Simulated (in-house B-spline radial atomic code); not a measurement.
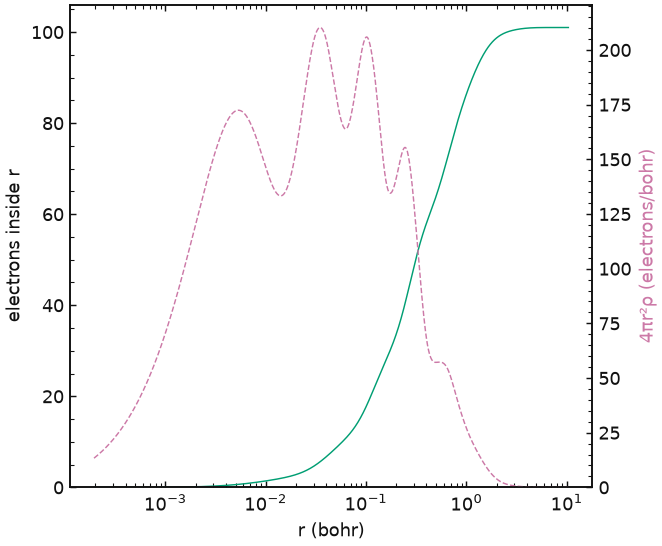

The Lr²⁺ ion; electrons: [Rn] 5f14 7s1 (high spin). Computed with an in-house B-spline radial code: scalar-relativistic (spin-free one-electron X2C) LDA (Slater, PW92), spin-polarised, spherical fractional occupations, Fermi nucleus, basis-set limit. Radial functions and radii carry no picture-change correction.

The plot shows the number of electrons inside radius r (solid) and the radial density 4πr²ρ (dashed).

Question: Describe it and give its main numbers.

Answer: The count levels off at 101 electrons. Half of them lie within 0.317 bohr, 90 % within 1.20 bohr and 99 % within 2.53 bohr. The radial density has minima at 0.014, 0.063, 0.17 and 0.50 bohr, where the count stands at 2.0, 10.8, 30.1 and 63.7; these part the shells that the density resolves.

Timing: the calculation behind this took 0.48 s (wall time) on one thread (processor not recorded).
